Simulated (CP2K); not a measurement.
# C3H6SSi (SMILES S[SiH2]C1=CC1): PM6

Aim: the energy change on altering one bond length of C3H6SSi at PM6, from 2 runs. 

The results are computed with CP2K 2026.2.

1 further run of the same task is left out (it didn't finish).

### 1 The system as given

C3H6SSi has 11 atoms, charge 0, and is taken as a singlet. As SMILES, `S[SiH2]C1=CC1`. The shape is that of a GFN2-xTB optimisation. This is one conformer, not always the lowest.

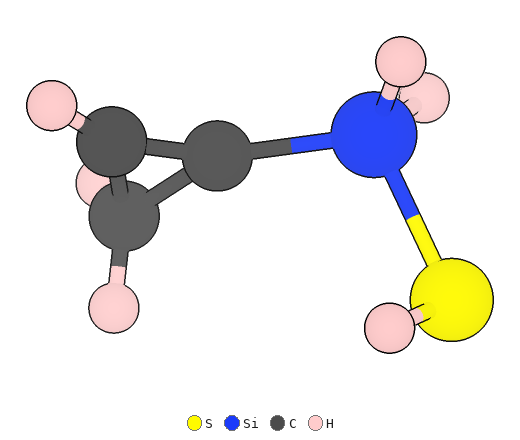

The structure, seen from a chosen angle (sulfur yellow, silicon blue, carbon dark grey, hydrogen pink).

### 2 Energy and gradient at PM6

The input, run.inp:

```
&GLOBAL
  PROJECT_NAME run
  RUN_TYPE ENERGY_FORCE
  PRINT_LEVEL MEDIUM
&END GLOBAL

&FORCE_EVAL
  METHOD Quickstep
  &DFT
    ! Quickstep
    &QS
      METHOD PM6
      EPS_DEFAULT 1.0E-10
      &SE
        &COULOMB
          CUTOFF [angstrom] 50
          RC_RANGE [angstrom] 0
        &END COULOMB
        &EXCHANGE
          CUTOFF [angstrom] 50
          RC_RANGE [angstrom] 0
        &END EXCHANGE
      &END SE
    &END QS
    ! no periodic images
    &POISSON
      PERIODIC NONE
      POISSON_SOLVER ANALYTIC
    &END POISSON
    &SCF
      SCF_GUESS ATOMIC
      EPS_SCF 1.0E-07
      MAX_SCF 50
      &OT
        MINIMIZER DIIS
        PRECONDITIONER FULL_SINGLE_INVERSE
      &END OT
      &OUTER_SCF
        EPS_SCF 1.0E-07
        MAX_SCF 10
      &END OUTER_SCF
    &END SCF
    &PRINT
      &MOMENTS
        PERIODIC F
        REFERENCE COM
        MAX_MOMENT 1
      &END MOMENTS
      &MO_CUBES
        NLUMO 1
        NHOMO -1
        WRITE_CUBE F
      &END MO_CUBES
      &HIRSHFELD OFF
      &END HIRSHFELD
    &END PRINT
  &END DFT
  &SUBSYS
    ! box in angstrom
    &CELL
      ABC 21 20.2 19.3
      PERIODIC NONE
    &END CELL
    &COORD
      S      8.453135     9.588860     8.008665
      Si     9.906465     9.142550     9.541475
      C     11.010415    10.616590     9.727125
      C     11.509475    11.622490    10.395975
      C     11.993615    11.514940     8.993435
      H      8.004535    10.714070     8.544125
      H     10.618515     7.994690     9.003555
      H      9.185525     8.885690    10.783675
      H     11.581865    12.189710    11.291335
      H     11.625945    12.205310     8.242475
      H     12.995465    11.150930     8.795835
    &END COORD
  &END SUBSYS
  ! extra output
  &PRINT
    &FORCES ON
    &END FORCES
  &END PRINT
&END FORCE_EVAL
```

Command:

```sh
$ OMP_NUM_THREADS=1 cp2k.psmp -i run.inp -o run.out
```

Log:

```text
CP2K| version string:                                       CP2K version 2026.2
[...]
 GLOBAL| Method name                                                        CP2K
[...]
 GLOBAL| Run type                                                   ENERGY_FORCE
[...]
                             - Atoms:                                         11
[...]
                             - Spherical basis functions:                     36
[...]
 Number of electrons:                                                         28
[...]
     1 OT DIIS     0.80E-01    0.0     0.22994168       -19.9053998014 -1.99E+01
[...]
    26 OT DIIS     0.80E-01    0.0     0.00000010       -25.5372662039 -2.35E-12
  *** SCF run converged in    26 steps ***
  Core-core repulsion energy [eV]:                           1728.23305218548444
  Core Hamiltonian energy [eV]:                             -1079.84186528256873
  Two-electron integral energy [eV]:                        -2686.59108044993945
  Electronic energy [eV]:                                   -2423.13740550753846
  Total energy [eV]:                                         -694.90435332205402
  Atomic reference energy [eV]:                               696.62499801892193
  Heat of formation [kcal/mol]:                                39.67901247758751
[...]
 SE_DIPOLE| Moment [Debye]         -1.04969327      -0.73870584      -1.98441583
 SE_DIPOLE| Derivative [a.u.]       0.00000000       0.00000000       0.00000000
 *** WARNING in qs_scf_post_se.F:140 :: Printing of MO cube files not ***
 *** implemented for Semi-Empirical method.                           ***
 ENERGY| Total FORCE_EVAL ( QS ) energy [hartree]            -25.537266203925768
 FORCES| Atomic forces [hartree/bohr]
 FORCES|   Atom     x               y               z               |f|
 FORCES|      1  6.14978570E-03 -1.28397658E-02 -4.63600540E-03   1.49723744E-02
 FORCES|      2  5.33407723E-03  1.79769136E-02 -7.44137241E-03   2.01741376E-02
 FORCES|      3 -1.97488342E-02 -3.07675933E-02 -6.11479980E-03   3.70682078E-02
 FORCES|      4  3.45484133E-03  1.68828035E-02  2.43672954E-02   2.98451012E-02
 FORCES|      5  3.21364525E-03  1.54621747E-03 -3.66236035E-03   5.11186733E-03
 FORCES|      6 -8.52151027E-03  1.51469148E-02  4.43305216E-03   1.79359170E-02
 FORCES|      7  4.00240953E-03 -5.84728892E-03  1.41845035E-03   7.22648401E-03
 FORCES|      8  1.17778471E-03 -1.86105691E-03  4.80704407E-03   5.28756866E-03
 FORCES|      9  8.47037872E-04 -1.92331380E-03 -6.00565537E-03   6.36274356E-03
 FORCES|     10  1.90870566E-03  7.25727975E-04 -3.62318388E-03   4.15900226E-03
 FORCES|     11  2.18205722E-03  9.60441271E-04 -3.54246473E-03   4.26999736E-03
 FORCES| Sum    -5.51642065E-16  4.51028104E-16  3.53883589E-16
 FORCES| Total atomic force                                       7.95593435E-16
[...]
```

It took 0.64 s on 1 thread of Arm Neoverse V2, shared host.

### 3 The distorted shape

The input, molecule.inp:

```
&GLOBAL
 PROJECT_NAME molecule
 RUN_TYPE ENERGY_FORCE
 PRINT_LEVEL MEDIUM
&END GLOBAL
&FORCE_EVAL
 METHOD Quickstep
 &DFT
  &QS
   METHOD PM6
   EPS_DEFAULT 1.0E-10
   &SE
    &COULOMB
     CUTOFF [angstrom] 50
     RC_RANGE [angstrom] 0
    &END COULOMB
    &EXCHANGE
     CUTOFF [angstrom] 50
     RC_RANGE [angstrom] 0
    &END EXCHANGE
   &END SE
  &END QS
  &POISSON
   PERIODIC NONE
   POISSON_SOLVER ANALYTIC
  &END POISSON
  &SCF
   SCF_GUESS ATOMIC
   EPS_SCF 1.0E-07
   MAX_SCF 50
   &OT
    MINIMIZER DIIS
    PRECONDITIONER FULL_SINGLE_INVERSE
   &END OT
   &OUTER_SCF
    EPS_SCF 1.0E-07
    MAX_SCF 10
   &END OUTER_SCF
  &END SCF
  &PRINT
   &MOMENTS
    PERIODIC F
    REFERENCE COM
    MAX_MOMENT 1
   &END MOMENTS
   &MO_CUBES
    NLUMO 1
    NHOMO -1
    WRITE_CUBE F
   &END MO_CUBES
   &HIRSHFELD OFF
   &END HIRSHFELD
  &END PRINT
 &END DFT
 &SUBSYS
  &CELL
   ABC 21.3 20.2 19.3
   PERIODIC NONE
  &END CELL
  &COORD
   S      8.737723     9.588860     8.008665
   Si    10.191053     9.142550     9.541475
   C     11.295003    10.616590     9.727125
   C     11.794063    11.622490    10.395975
   C     12.278203    11.514940     8.993435
   H      8.019947    11.389236     8.865420
   H     10.903103     7.994690     9.003555
   H      9.470113     8.885690    10.783675
   H     11.866453    12.189710    11.291335
   H     11.910533    12.205310     8.242475
   H     13.280053    11.150930     8.795835
  &END COORD
 &END SUBSYS
 &PRINT
  &FORCES ON
  &END FORCES
 &END PRINT
&END FORCE_EVAL
```

Command:

```sh
$ OMP_NUM_THREADS=1 cp2k.psmp -i molecule.inp -o molecule.out
```

Log, shortened:

```text
CP2K| version string:                                       CP2K version 2026.2
[...]
 GLOBAL| Method name                                                        CP2K
[...]
 GLOBAL| Run type                                                   ENERGY_FORCE
[...]
                             - Atoms:                                         11
[...]
                             - Spherical basis functions:                     36
[...]
 Number of electrons:                                                         28
[...]
     1 OT DIIS     0.80E-01    0.0     0.22493534       -20.0134552269 -2.00E+01
[...]
    36 OT DIIS     0.80E-01    0.0     0.00000010       -25.4296412597 -2.12E-12
  *** SCF run converged in    36 steps ***
  Core-core repulsion energy [eV]:                           1707.54267213241474
  Core Hamiltonian energy [eV]:                             -1076.99014735890455
  Two-electron integral energy [eV]:                        -2645.05650885231989
  Electronic energy [eV]:                                   -2399.51840178506473
  Total energy [eV]:                                         -691.97572965264976
  Atomic reference energy [eV]:                               696.62499801892193
  Heat of formation [kcal/mol]:                               107.21468403835364
[...]
 SE_DIPOLE| Moment [Debye]         -0.08812359      -2.22338018      -2.37521530
 SE_DIPOLE| Derivative [a.u.]       0.00000000       0.00000000       0.00000000
 *** WARNING in qs_scf_post_se.F:140 :: Printing of MO cube files not ***
 *** implemented for Semi-Empirical method.                           ***
 ENERGY| Total FORCE_EVAL ( QS ) energy [hartree]            -25.429641259716817
[...]
```

Wall time 0.68 s (1 thread of Arm Neoverse V2, shared host).

### 4 Summary of results

At PM6:

```
                                                         quantity           value
                                        first shape: total energy    -25.53727 Eh
                                       first shape: dipole moment          2.36 D
           first shape: heat of formation at this unrelaxed shape   39.7 kcal/mol
                            first shape: largest force on an atom      1.906 eV/Å
                                    distorted shape: total energy    -25.42964 Eh
                                   distorted shape: dipole moment          3.25 D
       distorted shape: heat of formation at this unrelaxed shape  107.2 kcal/mol
                        distorted shape: largest force on an atom      4.465 eV/Å
energy change with the S1–H6 bond stretched from 1.324 to 2.119 Å        2.929 eV
```

In words: One bond (distorted shape) is far stretched, which a spin-restricted single reference describes badly. With the S1–H6 bond stretched from 1.324 to 2.119 Å the energy rises by 2.93 eV (283 kJ/mol). The first shape isn't relaxed at this level, so the change isn't measured from a minimum. A restricted reference can't describe the breaking bond well at this length. The largest force (first shape) is 1.91 eV/Å: the shape isn't a stationary point for this species at this level.
